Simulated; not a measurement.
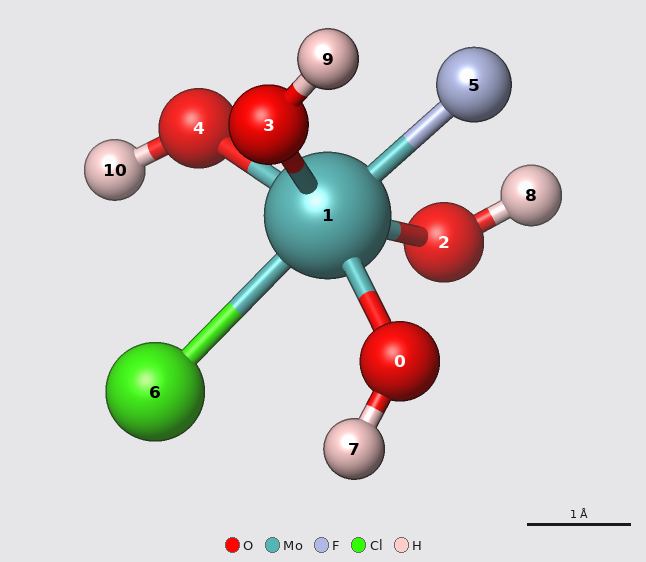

The structure as it stands in the input. Atoms are numbered from 0, in the order of the input.

Input:

```yaml
crystal:
  periodic: [false, false, false]
  atoms:
    - {symbol: O, position_ang: [-0.233941, -1.768202, -0.315576]}
    - {symbol: Mo, position_ang: [-0.013794, 0.034198, 0.021222]}
    - {symbol: O, position_ang: [0.412368, -0.234843, 1.797412]}
    - {symbol: O, position_ang: [-1.135728, 0.543041, -1.353957]}
    - {symbol: O, position_ang: [0.880843, 1.642244, -0.021429]}
    - {symbol: F, position_ang: [-1.697677, 0.342817, 0.924642]}
    - {symbol: Cl, position_ang: [2.033744, -0.535790, -1.125003]}
    - {symbol: H, position_ang: [0.427722, -2.299189, -0.771385]}
    - {symbol: H, position_ang: [-0.282358, -0.228984, 2.465019]}
    - {symbol: H, position_ang: [-2.075541, 0.672203, -1.185312]}
    - {symbol: H, position_ang: [1.749660, 1.775505, -0.415033]}
basis:
  gaussian: {orbitals: def2-SVP}
hamiltonian: {xc: {name: revPBE}}
md: {timestep: 0.5 fs, n_steps: 20, ensemble: nvt_nose_hoover, temperature: 700, initial_velocities: maxwell_boltzmann, seed: 9}
```

It was started with:

```sh
dft run in.yaml --threads 2 --pin off --events-out ev --progress --plain --max-ram 32768MiB --backend cpu
```

Output (its end):

```
mean field -25337.03398063 eV, -931.1188247298 hartree, gradient 1.4e-5 eV, S^2 0.000000; 0 other end points of the search recorded, 0 dependent functions left out
the calculation of the forces begins
reference -25337.03407528 eV, -931.1188282080 hartree; 38, 38 occupied and 101, 101 virtual orbitals, 1450 factors
1450 factors; their error is unknown
mean field -25337.03398063 eV, -931.1188247298 hartree, gradient 1.9e-5 eV, S^2 0.000000; 1 other end points of the search recorded, 0 dependent functions left out
the calculation of the forces begins
reference -25337.03407528 eV, -931.1188282080 hartree; 38, 38 occupied and 101, 101 virtual orbitals, 1450 factors
md step    20: t =    10.00 fs  T =   560.7 K  F+E_penalty+E_count = -25337.03398063 eV  E_kin = 0.652258 eV  conserved = -25336.38311437 eV  (37 SCF iters)
Total energy: -25337.03407528 eV, -931.1188282080 hartree
Atom 0 at    -0.209735    -1.851265    -0.294041 Å, force    -0.837977     1.056445     0.364955 eV/Å
Atom 1 at    -0.019549     0.019958     0.023159 Å, force     0.032379     1.024730    -1.533593 eV/Å
Atom 2 at     0.380519    -0.251289     1.805278 Å, force     0.092184    -0.308525     0.982931 eV/Å
Atom 3 at    -1.145125     0.593436    -1.387884 Å, force     1.335841    -0.962651    -0.071739 eV/Å
Atom 4 at     0.875154     1.707208    -0.056571 Å, force     1.126943    -0.129288    -0.144834 eV/Å
Atom 5 at    -1.678423     0.376890     0.981829 Å, force    -0.499819    -0.016611    -0.168647 eV/Å
Atom 6 at     2.048121    -0.532028    -1.133107 Å, force     0.237974    -0.123129    -0.058409 eV/Å
Atom 7 at     0.537885    -2.310259    -0.692838 Å, force     0.621754    -0.423810    -0.386934 eV/Å
Atom 8 at    -0.481428    -0.393736     2.279099 Å, force     0.544153     0.166892     0.124387 eV/Å
Atom 9 at    -1.997391     1.023250    -1.413386 Å, force    -1.012097     0.397411     0.291631 eV/Å
Atom 10 at     1.800461     1.929720    -0.427207 Å, force    -1.641336    -0.681463     0.600253 eV/Å
Dipole moment:    -0.123014     0.118326    -0.033946 e Å
```

The run converged.

Cost: the run behind this (11 atoms in its input) took 69 s of wall time on 2 threads of AMD EPYC 7R13. The host was shared, and the program was a development build.
